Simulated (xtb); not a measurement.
# CH3BrF2Si (SMILES FC(F)[SiH2]Br): levels of theory compared

Aim: a comparison of 4 runs (GFN-FF, GFN2-xTB, GFN0-xTB, GFN1-xTB) of CH3BrF2Si. 

Program for the calculation: xtb 6.7.1 later snapshot.

3 further runs of the same task are left out: 1 that didn't finish, 2 set aside as unsound or not needed.

## 1. Starting point

CH3BrF2Si has 8 atoms, charge 0, and is taken as a singlet. As SMILES, `FC(F)[SiH2]Br`. Geometry: relaxed at GFN2-xTB. This is one conformer, not always the lowest.

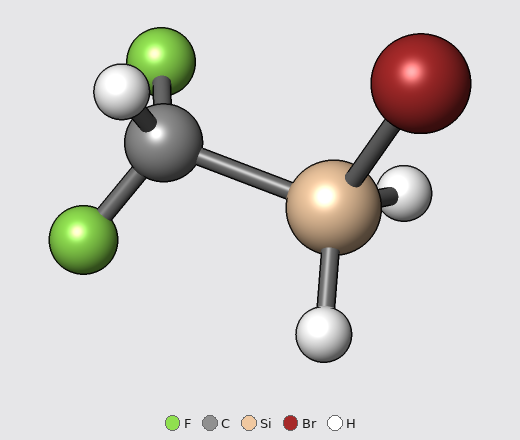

Viewed from a chosen angle; fluorine green, carbon grey, silicon light orange, bromine red, hydrogen white.

## 2. Energy and forces at GFN-FF (run 1)

.CHRG reads:

```
0
```

.UHF reads:

```
0
```

mol.xyz reads:

```xyz
8

F      0.020640    -0.719510     1.784500
C      0.637660    -0.103670     0.738770
F      1.722870    -0.865980     0.433340
Si    -0.555500    -0.024800    -0.780890
Br    -1.508200     1.959330    -0.679100
H      1.014660     0.860650     1.110600
H     -1.582970    -1.034440    -0.620210
H      0.250850    -0.071580    -1.987030
```

Command:

```sh
$ xtb mol.xyz --gff --grad | tee out.txt
```

The log of the run:

```text
* xtb version 6.7.1
[...]
         ::                     SUMMARY                     ::
         :::::::::::::::::::::::::::::::::::::::::::::::::::::
         :: total energy              -0.799184602212 Eh    ::
         :: gradient norm              0.053352244348 Eh/a0 ::
         ::.................................................::
         :: bond energy               -0.807087740500 Eh    ::
         :: angle energy               0.014079648154 Eh    ::
         :: torsion energy             0.000154583053 Eh    ::
         :: repulsion energy           0.040689893422 Eh    ::
         :: electrostat energy        -0.043321166721 Eh    ::
         :: dispersion energy         -0.003656674921 Eh    ::
         :: HB energy                 -0.000013364162 Eh    ::
         :: XB energy                  0.000000000000 Eh    ::
         :: bonded atm energy         -0.000029780538 Eh    ::
         :: external energy            0.000000000000 Eh    ::
         :: add. restraining           0.000000000000 Eh    ::
         :: total charge               0.000000000000 e     ::
[...]
molecular dipole:
                 x           y           z       tot (Debye)
 q only:       -0.661       0.613      -1.081       3.577
           -------------------------------------------------
          | TOTAL ENERGY               -0.799184602212 Eh   |
          | GRADIENT NORM               0.053352244348 Eh/α |
           -------------------------------------------------
########################################################################
[WARNING] Runtime exception occurred
-1- gfnff_setup: Could not read topology file.
########################################################################
[...]
```

Standard error:

```text
normal termination of xtb
```

Wall time 0.013 s (1 thread of Arm Neoverse V2, shared host).

## 3. Energy and gradient at GFN2-xTB (run 2)

mol.coord reads:

```
$coord
      0.039003947212     -1.359676843929      3.372216269395  f
      1.205002760629     -0.195907907340      1.396072969090  c
      3.255752448334     -1.636465029403      0.818893918845  f
     -1.049742862230     -0.046865207891     -1.475668233459  si
     -2.850084941161      3.702597087763     -1.283313011233  br
      1.917429509613      1.626392789159      2.098729834009  h
     -2.991379763499     -1.954808292358     -1.172027039754  h
      0.474037798362     -0.135266596001     -3.754942501415  h
$end
```

Command:

```sh
$ xtb --uhf 0 --json --grad -- mol.coord > run.log
```

The log of the run:

```text
* xtb version 6.7.1
[...]
          :  # basis functions                  35          :
[...]
          :  # electrons                        32          :
[...]
          :  Hamiltonian                  GFN2-xTB          :
[...]
          :  net charge                          0          :
          :  unpaired electrons                  0          :
[...]
   *** convergence criteria satisfied after 15 iterations ***
[...]
         ::                     SUMMARY                     ::
         :::::::::::::::::::::::::::::::::::::::::::::::::::::
         :: total energy             -18.988957795400 Eh    ::
         :: gradient norm              0.000785825917 Eh/a0 ::
         :: HOMO-LUMO gap              5.243516166732 eV    ::
         ::.................................................::
         :: SCC energy               -19.060497987073 Eh    ::
         :: -> isotropic ES            0.046393527046 Eh    ::
         :: -> anisotropic ES         -0.005555263761 Eh    ::
         :: -> anisotropic XC         -0.026955856594 Eh    ::
         :: -> dispersion             -0.004990491083 Eh    ::
         :: repulsion energy           0.071540191673 Eh    ::
         :: add. restraining           0.000000000000 Eh    ::
         :: total charge               0.000000000000 e     ::
         :::::::::::::::::::::::::::::::::::::::::::::::::::::
[...]
        16        2.0000           -0.4413639             -12.0101 (HOMO)
        17                         -0.2486682              -6.7666 (LUMO)
[...]
     #   Z          covCN         q      C6AA      α(0)
     1   9          0.793    -0.246    11.717     4.043
     2   6          3.359     0.189    21.437     7.272
     3   9          0.794    -0.251    11.779     4.054
     4  14          3.557     0.509    98.652    19.122
     5  35          0.829    -0.154   189.041    22.168
     6   1          0.923     0.044     2.394     2.420
     7   1          0.922    -0.041     3.880     3.081
     8   1          0.921    -0.049     4.074     3.157
[...]
     #   Z sym  total        # sym  WBO       # sym  WBO       # sym  WBO
 ---------------------------------------------------------------------------
     1   9      1.033 --     2      0.958
     2   6      3.768 --     6      0.969     1      0.958     3      0.957
                             4      0.785
     3   9      1.027 --     2      0.957
     4  14      3.764 --     5      1.188     7      0.885     8      0.884
                             2      0.785
     5  35      1.307 --     4      1.188
     6   1      0.998 --     2      0.969
     7   1      0.998 --     4      0.885
     8   1      0.998 --     4      0.884
 ---------------------------------------------------------------------------
[...]
molecular dipole:
                 x           y           z       tot (Debye)
 q only:       -0.510       0.272      -0.998
   full:        0.305      -1.021      -0.815       3.411
molecular quadrupole (traceless):
[...]
          | TOTAL ENERGY              -18.988957795400 Eh   |
          | GRADIENT NORM               0.000785825917 Eh/α |
          | HOMO-LUMO GAP               5.243516166732 eV   |
           -------------------------------------------------
[...]
```

Standard error:

```text
normal termination of xtb
```

It took 0.021 s on 1 thread of Arm Neoverse V2, shared host.

Run 3 isn't shown in full; the table further down has it.

## 4. Energy and forces at GFN1-xTB (run 4)

xcontrol reads:

```
$chrg 0
$spin 0
$end
```

coord reads:

```
$coord
      0.039003947212     -1.359676843929      3.372216269395  f
      1.205002760629     -0.195907907340      1.396072969090  c
      3.255752448334     -1.636465029403      0.818893918845  f
     -1.049742862230     -0.046865207891     -1.475668233459  si
     -2.850084941161      3.702597087763     -1.283313011233  br
      1.917429509613      1.626392789159      2.098729834009  h
     -2.991379763499     -1.954808292358     -1.172027039754  h
      0.474037798362     -0.135266596001     -3.754942501415  h
$end
```

Command:

```sh
$ xtb -I xcontrol --json --grad --gfn1 -- coord | tee coord.out
```

The log of the run:

```text
* xtb version 6.7.1
[...]
[WARNING] Please study the warnings concerning your input carefully
-1- prog_main_parseArguments: The use of '--gfn1' is discouraged, please use '--gfn 1' next time
########################################################################
[...]
          :  # basis functions                  38          :
[...]
          :  # electrons                        32          :
[...]
          :  Hamiltonian                  GFN1-xTB          :
[...]
          :  net charge                          0          :
          :  unpaired electrons                  0          :
[...]
   *** convergence criteria satisfied after 11 iterations ***
[...]
         ::                     SUMMARY                     ::
         :::::::::::::::::::::::::::::::::::::::::::::::::::::
         :: total energy             -19.808481367942 Eh    ::
         :: gradient norm              0.025707483665 Eh/a0 ::
         :: HOMO-LUMO gap              5.667089024573 eV    ::
         ::.................................................::
         :: SCC energy               -19.884046595271 Eh    ::
         :: -> electrostatic           0.038615846092 Eh    ::
         :: repulsion energy           0.078196695016 Eh    ::
         :: dispersion energy         -0.002631467687 Eh    ::
         :: halogen bond corr.         0.000000000000 Eh    ::
         :: add. restraining           0.000000000000 Eh    ::
         :: total charge               0.000000000000 e     ::
         :::::::::::::::::::::::::::::::::::::::::::::::::::::
[...]
        16        2.0000           -0.4381125             -11.9216 (HOMO)
        17                         -0.2298508              -6.2546 (LUMO)
[...]
     #   Z sym  total        # sym  WBO       # sym  WBO       # sym  WBO
 ---------------------------------------------------------------------------
     1   9      1.042 --     2      0.894
     2   6      3.689 --     6      0.943     3      0.895     1      0.894
                             4      0.894
     3   9      1.038 --     2      0.895
     4  14      4.336 --     5      1.437     8      0.922     7      0.922
                             2      0.894
     5  35      1.514 --     4      1.437
     6   1      1.028 --     2      0.943
     7   1      0.993 --     4      0.922
     8   1      0.992 --     4      0.922
 ---------------------------------------------------------------------------
[...]
          | TOTAL ENERGY              -19.808481367942 Eh   |
          | GRADIENT NORM               0.025707483665 Eh/α |
          | HOMO-LUMO GAP               5.667089024573 eV   |
           -------------------------------------------------
[...]
```

Standard error:

```text
normal termination of xtb
```

It took 0.021 s on 1 thread of Arm Neoverse V2, shared host.

## 5. The series

```tsv
run	level	energy (Eh)	dipole moment (D)	dispersion energy (kJ/mol)	largest force (eV/Å)	wall time
1	GFN-FF	-0.799185	3.58	-9.60	1.837	0.013 s
2	GFN2-xTB	-18.988958	3.41	-13.10	0.025	0.021 s
3	GFN0-xTB	-17.010716	1.43	-5.21	0.637	0.017 s
4	GFN1-xTB	-19.808481	1.70	-6.91	0.820	0.021 s
```

## 6. Outcome

| quantity | value |
| --- | --- |
| run 4: total energy | -19.80848 Eh |
| run 4: dipole moment | 1.70 D |
| run 4: HOMO energy | -11.92 eV |
| run 4: LUMO energy | -6.25 eV |
| run 4: HOMO–LUMO gap | 5.67 eV |
| run 4: dispersion energy | -6.91 kJ/mol |
| run 4: largest force on an atom | 0.820 eV/Å |

**Reading.** The dipole moment (its size) runs from 1.43 D (GFN0-xTB) to 3.58 D (GFN-FF). Over runs 2, 3, 4 the HOMO–LUMO gap runs from 4.30 eV (GFN0-xTB) to 5.67 eV (GFN1-xTB). Force-field and semi-empirical energies have zeros of their own, so their totals don't compare. All runs together took 0.072 s, the longest 0.021 s.
